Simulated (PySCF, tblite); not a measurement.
# C6H8Ge, a complex of two parts: infrared bands, interaction energy and NMR shifts, part 2 of 4

tblite 0.8.0 and PySCF 2.14.0. Atoms count from 0, parts from 1. The steps go on from the part before.

## (5) Shielding tensors: PBE0/pcSseg-1

Job settings and geometry (Å):

```
{"job": {"kind": "nmr", "xc": "PBE0", "basis": "pcSseg-1"}, "charge": 0, "multiplicity": 1, "parts": [{"atoms": "0-2", "charge": 0, "multiplicity": 1}, {"atoms": "3-14", "charge": 0, "multiplicity": 1}]}
Ge     0.028173     0.435830    -0.087200
H     -1.110381    -0.660278     0.288259
H      1.094266    -0.695374     0.385886
C     -0.445641     3.501864     1.800165
C      0.907042     3.229391     1.937874
C      1.322803     1.977663     2.357717
C      0.385369     0.991859     2.638360
C     -0.969265     1.265211     2.498267
C     -1.382761     2.522598     2.080888
H     -0.769072     4.482365     1.482243
H      1.636657     3.998093     1.728463
H      2.375308     1.769749     2.485517
H      0.705899     0.026541     2.999554
H     -1.698658     0.508152     2.744617
H     -2.437620     2.738886     1.991815
```

Level: GIAO PBE0/pcSseg-1 NMR shielding, non-relativistic, gas phase.

The log of the run:

```text
coarse grid: 58272 points
cycle   1  E = -2309.5488506427  dE =  2.024e-01  |g| = 8.250e-01  |ddm| = 3.745e+00
cycle   2  E = -2309.5428804832  dE =  5.970e-03  |g| = 7.732e-01  |ddm| = 1.043e+00
cycle   3  E = -2309.6014046863  dE = -5.852e-02  |g| = 7.792e-02  |ddm| = 6.072e-01
cycle   4  E = -2309.6022486838  dE = -8.440e-04  |g| = 1.452e-02  |ddm| = 9.930e-02
cycle   5  E = -2309.6022999189  dE = -5.124e-05  |g| = 6.805e-03  |ddm| = 2.157e-02
cycle   6  E = -2309.6023114475  dE = -1.153e-05  |g| = 1.834e-03  |ddm| = 7.900e-03
cycle   7  E = -2309.6023123090  dE = -8.615e-07  |g| = 5.969e-04  |ddm| = 2.304e-03
final grid: 123264 points
cycle   8  E = -2309.6023926096  dE = -3.435e-08  |g| = 8.390e-04  |ddm| = 3.071e-03
cycle   9  E = -2309.6023923144  dE =  2.952e-07  |g| = 1.335e-03  |ddm| = 2.147e-03
cycle  10  E = -2309.6023927901  dE = -4.756e-07  |g| = 1.424e-04  |ddm| = 1.329e-03
cycle  11  E = -2309.6023927952  dE = -5.173e-09  |g| = 1.206e-05  |ddm| = 1.449e-04
cycle  12  E = -2309.6023927953  dE = -4.684e-11  |g| = 6.563e-06  |ddm| = 2.020e-05
converged SCF energy = -2309.6023927953

GIAO shielding tensors (ppm)
atom      isotropic    diamagn.    paramagn.     s11        s22        s33       span
  0 Ge     628.146    2759.897   -2131.751   -883.976    809.227   1959.186   2843.162
  1 H       22.534      31.967      -9.434     14.585     23.566     29.451     14.866
  2 H       22.482      31.922      -9.440     14.500     23.565     29.381     14.881
  3 C       49.647     251.210    -201.563    -66.025     34.412    180.554    246.579
  4 C       50.466     251.245    -200.779    -63.735     34.603    180.529    244.264
  5 C       47.600     252.599    -205.000    -64.442     26.392    180.848    245.290
  6 C       64.537     257.779    -193.242    -40.337     50.772    183.175    223.512
  7 C       55.148     256.008    -200.860    -55.624     38.768    182.299    237.923
  8 C       50.566     251.722    -201.156    -60.636     31.647    180.685    241.321
  9 H       24.045      27.803      -3.758     20.726     24.031     27.377      6.651
 10 H       23.980      28.213      -4.234     20.774     23.928     27.237      6.463
 11 H       23.814      30.637      -6.823     21.158     23.344     26.939      5.781
 12 H       24.529      33.700      -9.171     22.557     24.856     26.174      3.616
 13 H       24.187      32.867      -8.680     22.106     24.032     26.423      4.317
 14 H       23.875      29.670      -5.795     20.954     23.677     26.994      6.039

== part 1 alone, relaxed ==
coarse grid: 12360 points
cycle   1  E = -2077.6198176421  dE = -8.581e-01  |g| = 7.866e-01  |ddm| = 1.559e+00
cycle   2  E = -2077.6147074344  dE =  5.110e-03  |g| = 7.326e-01  |ddm| = 8.186e-01
cycle   3  E = -2077.6543141182  dE = -3.961e-02  |g| = 6.334e-02  |ddm| = 4.702e-01
cycle   4  E = -2077.6546147366  dE = -3.006e-04  |g| = 1.737e-03  |ddm| = 3.664e-02
cycle   5  E = -2077.6546159613  dE = -1.225e-06  |g| = 7.973e-04  |ddm| = 5.935e-03
final grid: 23784 points
cycle   6  E = -2077.6545886789  dE = -1.028e-07  |g| = 8.170e-04  |ddm| = 2.684e-03
cycle   7  E = -2077.6545887088  dE = -2.992e-08  |g| = 9.690e-04  |ddm| = 2.253e-03
cycle   8  E = -2077.6545888338  dE = -1.250e-07  |g| = 7.231e-05  |ddm| = 8.939e-04
cycle   9  E = -2077.6545888361  dE = -2.301e-09  |g| = 6.509e-07  |ddm| = 1.416e-04
cycle  10  E = -2077.6545888361  dE = -6.366e-12  |g| = 1.686e-07  |ddm| = 1.866e-06
converged SCF energy = -2077.6545888361

GIAO shielding tensors (ppm)
atom      isotropic    diamagn.    paramagn.     s11        s22        s33       span
  0 Ge    -358.354    2755.201   -3113.555  -2937.319    -74.042   1936.300   4873.620
  1 H       17.946      27.390      -9.444      8.450     21.645     23.742     15.292
  2 H       17.950      27.379      -9.429      8.465     21.644     23.741     15.276

== part 2 alone, relaxed ==
coarse grid: 10240 points
cycle   1  E = -231.8684445054  dE =  1.010e+00  |g| = 3.279e-01  |ddm| = 3.332e+00
cycle   2  E = -231.8693359354  dE = -8.914e-04  |g| = 3.417e-01  |ddm| = 8.362e-01
cycle   3  E = -231.9000413432  dE = -3.071e-02  |g| = 1.659e-02  |ddm| = 3.408e-01
cycle   4  E = -231.9000934379  dE = -5.209e-05  |g| = 4.428e-03  |ddm| = 2.261e-02
cycle   5  E = -231.9000977911  dE = -4.353e-06  |g| = 1.763e-04  |ddm| = 4.731e-03
final grid: 99480 points
cycle   6  E = -231.9354450578  dE = -2.531e-05  |g| = 6.743e-03  |ddm| = 3.346e-02
cycle   7  E = -231.9354442459  dE =  8.118e-07  |g| = 7.109e-03  |ddm| = 1.405e-02
cycle   8  E = -231.9354574330  dE = -1.319e-05  |g| = 2.945e-04  |ddm| = 6.957e-03
cycle   9  E = -231.9354574466  dE = -1.362e-08  |g| = 1.386e-04  |ddm| = 3.243e-04
cycle  10  E = -231.9354574515  dE = -4.876e-09  |g| = 4.224e-05  |ddm| = 1.647e-04
cycle  11  E = -231.9354574519  dE = -4.648e-10  |g| = 1.258e-05  |ddm| = 4.649e-05
converged SCF energy = -231.9354574519

GIAO shielding tensors (ppm)
atom      isotropic    diamagn.    paramagn.     s11        s22        s33       span
  0 C       53.003     253.027    -200.024    -59.260     39.265    179.004    238.264
  1 C       52.996     253.032    -200.036    -59.274     39.243    179.019    238.293
  2 C       52.984     253.037    -200.053    -59.327     39.288    178.991    238.318
  3 C       52.992     253.033    -200.041    -59.283     39.243    179.016    238.299
  4 C       52.996     253.032    -200.037    -59.293     39.281    178.999    238.293
  5 C       52.988     253.031    -200.043    -59.284     39.231    179.017    238.302
  6 H       24.056      30.595      -6.539     20.831     24.292     27.045      6.214
  7 H       24.059      30.600      -6.541     20.833     24.293     27.050      6.217
  8 H       24.058      30.602      -6.544     20.833     24.290     27.051      6.217
  9 H       24.059      30.600      -6.541     20.834     24.293     27.050      6.216
 10 H       24.057      30.599      -6.542     20.832     24.291     27.047      6.215
 11 H       24.060      30.601      -6.541     20.834     24.293     27.052      6.217
```

Run time: 66 s. Hardware: 1 thread of Arm Neoverse N1, shared host; peak memory 0.98 GiB.

The references, computed at this level on geometries of the same kind, shield at (ppm): 1H TMS 31.72, 13C TMS 186.9, 73Ge GeMe4 1331. Their shielding less the atom's gives the shift. The references are single molecules in the gas phase.

| atoms | environment | σ (ppm) | δ (ppm) |
| --- | --- | --- | --- |
| C5 | carbon bonded to 2 C, H | 47.6 | 139.3 |
| C3 | carbon bonded to 2 C, H | 49.6 | 137.3 |
| C4 | carbon bonded to 2 C, H | 50.5 | 136.5 |
| C8 | carbon bonded to 2 C, H | 50.6 | 136.4 |
| C7 | carbon bonded to 2 C, H | 55.1 | 131.8 |
| C6 | carbon bonded to 2 C, H | 64.5 | 122.4 |
| H2 | hydrogen on a germanium | 22.48 | 9.24 |
| H1 | hydrogen on a germanium | 22.53 | 9.18 |
| H11 | hydrogen on a carbon bonded to 2 C | 23.81 | 7.90 |
| H14 | hydrogen on a carbon bonded to 2 C | 23.88 | 7.84 |
| H10 | hydrogen on a carbon bonded to 2 C | 23.98 | 7.74 |
| H9 | hydrogen on a carbon bonded to 2 C | 24.04 | 7.67 |
| H13 | hydrogen on a carbon bonded to 2 C | 24.19 | 7.53 |
| H12 | hydrogen on a carbon bonded to 2 C | 24.53 | 7.19 |
| Ge0 | germanium bonded to 2 H | 628 | 703 |

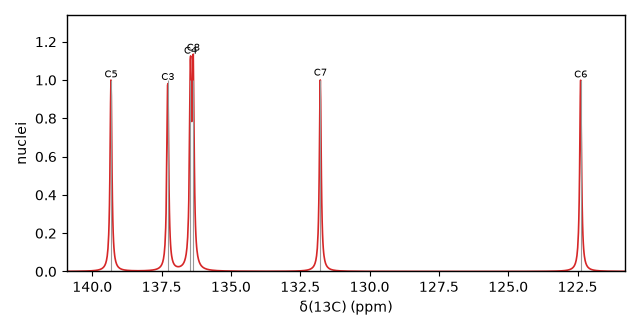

13C lines at the computed shifts, without couplings. Lines are broadened to a width of 0.08 ppm (Lorentzian).

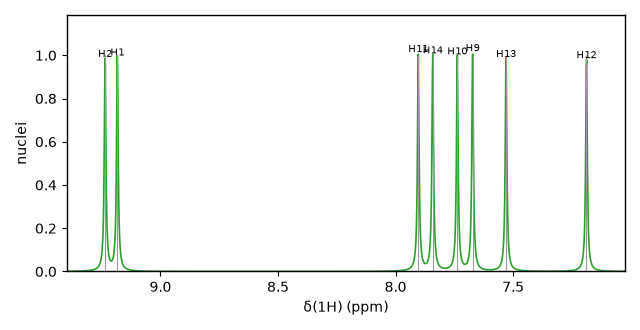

1H lines at the computed shifts, without couplings. Lines are broadened to a width of 0.01 ppm (Lorentzian).

Charges from the same density, by scheme (e):

| atoms | Mulliken | IAO | Hirshfeld | ESP fit |
| --- | --- | --- | --- | --- |
| Ge0 | 0.01 | 0.10 | 0.13 | 0.01 |
| C3 | -0.07 | -0.14 | -0.04 | -0.23 |
| C4 | -0.07 | -0.14 | -0.04 | -0.20 |
| C5 | -0.05 | -0.14 | -0.03 | -0.08 |
| C6 | -0.16 | -0.15 | -0.03 | -0.06 |
| C7 | -0.12 | -0.14 | -0.03 | -0.04 |
| C8 | -0.05 | -0.14 | -0.04 | -0.12 |

IAO charges:

Ge0 0.10; H1 -0.12; H2 -0.12; C3 -0.14; C4 -0.14; C5 -0.14; C6 -0.15; C7 -0.14; C8 -0.14; H9 0.16; H10 0.16; H11 0.16; H12 0.17; H13 0.17; H14 0.16

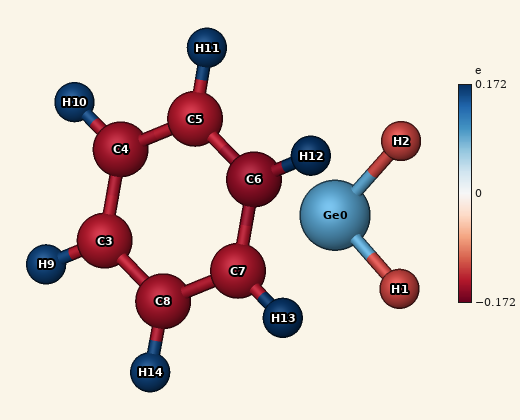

IAO charges, as colours on the atoms.

Mayer bond orders: C3–C4 1.42, C4–C5 1.45, C5–C6 1.38, C6–C7 1.38, C7–C8 1.40, C8–C3 1.45.

Ring of atoms C3, C4, C5, C6, C7, C8: NICS(0) -7.9, NICS(1) -11.5, NICS(1)zz -33.0 ppm (means of both faces).

Against the parts alone, each relaxed by itself:

| atom | σ alone (ppm) | σ in the cluster | shift on binding (ppm) |
| --- | --- | --- | --- |
| Ge0 | -358.35 | 628.15 | -986.50 |
| C6 | 52.99 | 64.54 | -11.54 |
| C5 | 52.98 | 47.60 | +5.38 |
| C3 | 53.00 | 49.65 | +3.36 |
| C4 | 53.00 | 50.47 | +2.53 |
| H1 | 17.95 | 22.53 | -4.59 |
| H2 | 17.95 | 22.48 | -4.53 |
| H12 | 24.06 | 24.53 | -0.47 |
| H11 | 24.06 | 23.81 | +0.24 |

## (6) Interaction energy: TPSSh-D3(BJ)/def2-SVPD

Settings changed since step 5:

```diff
@@ -1,2 +1,2 @@
-{"job": {"kind": "nmr", "xc": "PBE0", "basis": "pcSseg-1"}, "charge": 0, "multiplicity": 1, "parts": [{"atoms": "0-2", "charge": 0, "multiplicity": 1}, {"atoms": "3-14", "charge": 0, "multiplicity": 1}]}
+{"job": {"kind": "inter", "xc": "TPSSh", "basis": "def2-SVPD", "disp": "d3bj"}, "charge": 0, "multiplicity": 1, "parts": [{"atoms": "0-2", "charge": 0, "multiplicity": 1}, {"atoms": "3-14", "charge": 0, "multiplicity": 1}]}
 Ge     0.028173     0.435830    -0.087200
```

Level: TPSSh-D3(BJ)/def2-SVPD interaction energy, counterpoise and uncorrected, gas phase.

The log of the run:

```text
part 1, own basis, geometry of the cluster
coarse grid: 12360 points
cycle   1  E = -2077.8316008788  dE = -7.739e-01  |g| = 4.007e-01  |ddm| = 1.518e+00
cycle   2  E = -2077.8267274063  dE =  4.873e-03  |g| = 4.616e-01  |ddm| = 8.030e-01
cycle   3  E = -2077.8517434948  dE = -2.502e-02  |g| = 8.824e-03  |ddm| = 3.577e-01
cycle   4  E = -2077.8517582744  dE = -1.478e-05  |g| = 2.891e-03  |ddm| = 2.763e-02
cycle   5  E = -2077.8517625601  dE = -4.286e-06  |g| = 6.125e-04  |ddm| = 5.915e-03
final grid: 23784 points
cycle   6  E = -2077.8517663968  dE = -4.432e-08  |g| = 5.939e-04  |ddm| = 2.055e-03
cycle   7  E = -2077.8517664075  dE = -1.061e-08  |g| = 6.732e-04  |ddm| = 1.802e-03
cycle   8  E = -2077.8517665523  dE = -1.448e-07  |g| = 7.982e-05  |ddm| = 8.424e-04
cycle   9  E = -2077.8517665537  dE = -1.466e-09  |g| = 1.415e-06  |ddm| = 8.808e-05
cycle  10  E = -2077.8517665537  dE = -9.095e-13  |g| = 2.168e-07  |ddm| = 3.574e-06
converged SCF energy = -2077.8517665537

part 2, own basis, geometry of the cluster
coarse grid: 45912 points
cycle   1  E = -232.0721997394  dE =  7.772e-01  |g| = 3.659e-01  |ddm| = 2.844e+01
cycle   2  E = -232.0570613018  dE =  1.514e-02  |g| = 4.432e-01  |ddm| = 7.607e+00
cycle   3  E = -232.1121838164  dE = -5.512e-02  |g| = 2.928e-02  |ddm| = 3.605e+00
cycle   4  E = -232.1123686781  dE = -1.849e-04  |g| = 7.227e-03  |ddm| = 3.529e-01
cycle   5  E = -232.1123707563  dE = -2.078e-06  |g| = 6.301e-03  |ddm| = 5.628e-02
cycle   6  E = -232.1123829803  dE = -1.222e-05  |g| = 1.843e-04  |ddm| = 1.688e-02
cycle   7  E = -232.1123829892  dE = -8.868e-09  |g| = 7.800e-05  |ddm| = 1.386e-03
final grid: 99480 points
cycle   8  E = -232.1124628858  dE = -6.338e-08  |g| = 2.059e-04  |ddm| = 1.925e-02
cycle   9  E = -232.1124628795  dE =  6.309e-09  |g| = 2.588e-04  |ddm| = 3.327e-03
cycle  10  E = -232.1124628975  dE = -1.798e-08  |g| = 2.421e-05  |ddm| = 1.811e-03
cycle  11  E = -232.1124628976  dE = -1.264e-10  |g| = 1.026e-05  |ddm| = 1.200e-04
converged SCF energy = -232.1124628976

part 1, own basis, relaxed alone
coarse grid: 12360 points
cycle   1  E = -2077.8326336559  dE = -7.657e-01  |g| = 3.997e-01  |ddm| = 1.527e+00
cycle   2  E = -2077.8283468576  dE =  4.287e-03  |g| = 4.580e-01  |ddm| = 7.862e-01
cycle   3  E = -2077.8522395835  dE = -2.389e-02  |g| = 9.079e-03  |ddm| = 3.466e-01
cycle   4  E = -2077.8522557543  dE = -1.617e-05  |g| = 3.000e-03  |ddm| = 2.864e-02
cycle   5  E = -2077.8522603851  dE = -4.631e-06  |g| = 5.711e-04  |ddm| = 5.973e-03
final grid: 23784 points
cycle   6  E = -2077.8522403399  dE = -4.604e-08  |g| = 5.389e-04  |ddm| = 1.896e-03
cycle   7  E = -2077.8522403527  dE = -1.278e-08  |g| = 6.045e-04  |ddm| = 1.581e-03
cycle   8  E = -2077.8522404635  dE = -1.108e-07  |g| = 7.187e-05  |ddm| = 7.333e-04
cycle   9  E = -2077.8522404647  dE = -1.206e-09  |g| = 1.476e-06  |ddm| = 8.051e-05
cycle  10  E = -2077.8522404647  dE =  0.000e+00  |g| = 1.994e-07  |ddm| = 3.374e-06
converged SCF energy = -2077.8522404647

part 2, own basis, relaxed alone
coarse grid: 45912 points
cycle   1  E = -232.0713430540  dE =  7.929e-01  |g| = 3.694e-01  |ddm| = 2.905e+01
cycle   2  E = -232.0556399612  dE =  1.570e-02  |g| = 4.485e-01  |ddm| = 7.940e+00
cycle   3  E = -232.1120322865  dE = -5.639e-02  |g| = 2.930e-02  |ddm| = 3.741e+00
cycle   4  E = -232.1122219015  dE = -1.896e-04  |g| = 5.868e-03  |ddm| = 3.622e-01
cycle   5  E = -232.1122306538  dE = -8.752e-06  |g| = 2.316e-04  |ddm| = 5.294e-02
final grid: 99480 points
cycle   6  E = -232.1122671243  dE = -7.657e-08  |g| = 3.483e-04  |ddm| = 2.908e-02
cycle   7  E = -232.1122669925  dE =  1.318e-07  |g| = 7.419e-04  |ddm| = 3.019e-03
cycle   8  E = -232.1122671614  dE = -1.689e-07  |g| = 1.987e-05  |ddm| = 1.949e-03
cycle   9  E = -232.1122671614  dE = -7.162e-11  |g| = 1.089e-05  |ddm| = 9.159e-05
converged SCF energy = -232.1122671614

cluster
final grid: 123264 points
cycle   1  E = -2309.9743580376  dE = -2.028e-02  |g| = 8.628e-02  |ddm| = 2.934e+00
cycle   2  E = -2309.9723170305  dE =  2.041e-03  |g| = 1.200e-01  |ddm| = 9.081e-01
cycle   3  E = -2309.9765076088  dE = -4.191e-03  |g| = 3.423e-02  |ddm| = 4.866e-01
cycle   4  E = -2309.9768502518  dE = -3.426e-04  |g| = 5.474e-03  |ddm| = 1.061e-01
cycle   5  E = -2309.9768581667  dE = -7.915e-06  |g| = 1.562e-03  |ddm| = 2.603e-02
cycle   6  E = -2309.9768585568  dE = -3.901e-07  |g| = 4.370e-04  |ddm| = 8.884e-03
cycle   7  E = -2309.9768586008  dE = -4.407e-08  |g| = 1.040e-04  |ddm| = 1.764e-03
cycle   8  E = -2309.9768586034  dE = -2.524e-09  |g| = 4.798e-05  |ddm| = 5.266e-04
cycle   9  E = -2309.9768586038  dE = -4.839e-10  |g| = 1.778e-05  |ddm| = 1.777e-04
converged SCF energy = -2309.9768586038

part 1 in the basis of the cluster
final grid: 123264 points
cycle   1  E = -2077.8525493872  dE = -8.006e-04  |g| = 1.714e-03  |ddm| = 1.091e+00
cycle   2  E = -2077.8525499504  dE = -5.632e-07  |g| = 1.553e-03  |ddm| = 3.037e-02
cycle   3  E = -2077.8525501470  dE = -1.966e-07  |g| = 2.118e-04  |ddm| = 2.888e-03
cycle   4  E = -2077.8525501522  dE = -5.212e-09  |g| = 3.675e-05  |ddm| = 1.097e-03
cycle   5  E = -2077.8525501527  dE = -5.257e-10  |g| = 6.173e-06  |ddm| = 1.158e-04
converged SCF energy = -2077.8525501527

part 2 in the basis of the cluster
final grid: 123264 points
cycle   1  E = -232.1137785523  dE = -1.313e-03  |g| = 2.635e-03  |ddm| = 2.475e+00
cycle   2  E = -232.1137812560  dE = -2.704e-06  |g| = 1.539e-03  |ddm| = 6.840e-02
cycle   3  E = -232.1137815274  dE = -2.714e-07  |g| = 1.136e-03  |ddm| = 1.178e-02
cycle   4  E = -232.1137818636  dE = -3.363e-07  |g| = 4.350e-04  |ddm| = 4.142e-03
cycle   5  E = -232.1137819191  dE = -5.544e-08  |g| = 5.852e-05  |ddm| = 1.539e-03
cycle   6  E = -232.1137819201  dE = -9.803e-10  |g| = 1.206e-05  |ddm| = 5.938e-04
converged SCF energy = -232.1137819201

Interaction energy (kcal/mol)
  counterpoise      -11.301
  uncorrected       -12.630
  dispersion part    -4.696
  deformation         0.177
  binding           -11.124

Decomposition of the uncorrected value (kcal/mol)
  electrostatic     -13.728
  Pauli              20.087
  orbital           -14.294
  dispersion         -4.696

Charge of each part in the cluster: -0.103 0.103
```

It took 2.7 min on 1 thread of Arm Neoverse N1, shared host; peak memory 0.69 GiB.

In short: -11.30 kcal/mol with counterpoise, basis-set superposition error 1.33.

[end of part 2 of 4]
